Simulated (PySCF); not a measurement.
**PH: excited-state calculation**

The run: excited-state calculation of PH, multiplicity 3. Method and program: EOM-CCSD/aug-cc-pVDZ, UHF (PySCF 2.14.0).

The geometry comes from this level: GFN2-xTB.

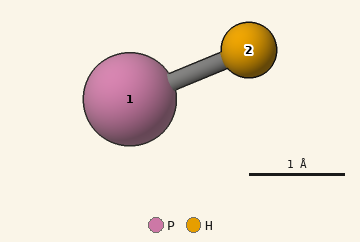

Figure 1. The structure (ball-and-stick view, seen at an oblique angle; atoms are numbered from 1 in the order of the input).

### The input (calc.py)
```python
# HP
import numpy
from pyscf import gto, scf, cc

mol = gto.M(
    atom='''
P      0.000000     0.000000     0.000000
H      0.000000     0.000000     2.643859
''',
    basis='aug-cc-pvdz',
    max_memory=1860,
    unit='bohr',
    verbose=3,
    spin=2,
)

hf = scf.UHF(mol)
hf.conv_tol = 1e-05
hf.kernel()

mycc = cc.CCSD(hf, frozen=5)
mycc.kernel()
e_tot = mycc.e_tot
print('E = %.10f Eh' % e_tot)

e, vec = mycc.eomee_ccsd(nroots=3)
roots = numpy.atleast_1d(e) * 27.211386
print('EOM-EE-CCSD roots (eV)')
for i, w in enumerate(roots, 1):
    print('%3d %10.4f' % (i, w))
```

Machine: 1 thread of Arm Neoverse V1, 24 GiB of memory available, shared host.

Command:
```bash
OMP_NUM_THREADS=1 python calc.py
```

### Output
```
WARN: HOMO -0.171247047617204 >= LUMO -0.171247047617205

converged SCF energy = -341.287789072501  <S^2> = 2.0241052  2S+1 = 3.0160273
E(UCCSD) = -341.3973888126334  E_corr = -0.1095997401324452
E = -341.3973888126 Eh
EOM-EE-CCSD roots (eV)
  1     3.7581
  2     3.7581
  3     6.2079
```

### Results in brief

```csv
quantity,value
outcome,converged
total energy,−341.397389 hartree
SCF energy,−341.287789 hartree
correlation energy,−0.109600 hartree
basis functions,36
T1 diagnostic,0.016
⟨S²⟩,2.024
wall time,2.5 s
peak memory,0.14 GiB
```
